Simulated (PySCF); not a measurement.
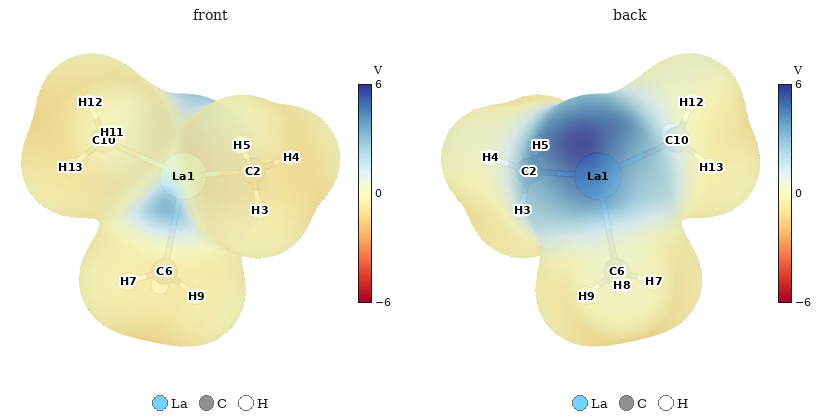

C₃H₉La (La(CH3)3). The molecular electrostatic potential painted on the density surface at 0.002 e/bohr³, seen from the front and from behind; the colour scale runs from red (negative) to blue (positive).

Core potentials replace the inner electrons of La.

The calculation used RKS r2SCAN, La lcecp-1-SVP with ECP46, C def2-SVP, H def2-SVP; non-relativistic Hamiltonian with scalar-relativistic core potentials where named; density fitting in PySCF.

```yaml
atoms:
  - { symbol: La, position_ang: [0.0000, 0.0000, 0.9964] }
  - { symbol: C, position_ang: [2.2752, 0.0011, -0.0189] }
  - { symbol: H, position_ang: [2.3442, 0.7698, -0.8151] }
  - { symbol: H, position_ang: [3.1030, 0.2134, 0.6885] }
  - { symbol: H, position_ang: [2.5140, -0.9694, -0.4991] }
  - { symbol: C, position_ang: [-1.1386, 1.9699, -0.0189] }
  - { symbol: H, position_ang: [-1.8388, 1.6452, -0.8151] }
  - { symbol: H, position_ang: [-1.7363, 2.5806, 0.6885] }
  - { symbol: H, position_ang: [-0.4175, 2.6618, -0.4991] }
  - { symbol: C, position_ang: [-1.1367, -1.9710, -0.0189] }
  - { symbol: H, position_ang: [-0.5054, -2.4150, -0.8151] }
  - { symbol: H, position_ang: [-1.3667, -2.7939, 0.6885] }
  - { symbol: H, position_ang: [-2.0965, -1.6925, -0.4991] }
```

Where is the surface potential most negative and most positive?

Answer. The most negative region (about −1.0 V) lies over C2, C6 and C10, the most positive (about +5.6 V) over La1.

What dipole moment does the calculation give?

Answer. Its dipole moment is 4.87 D.

Timing: the PySCF run behind this (13 atoms in its input) took 96 s of wall time on 2 threads of Intel Xeon Platinum 8259CL (Skylake/Cascade Lake). The host was shared with other jobs.
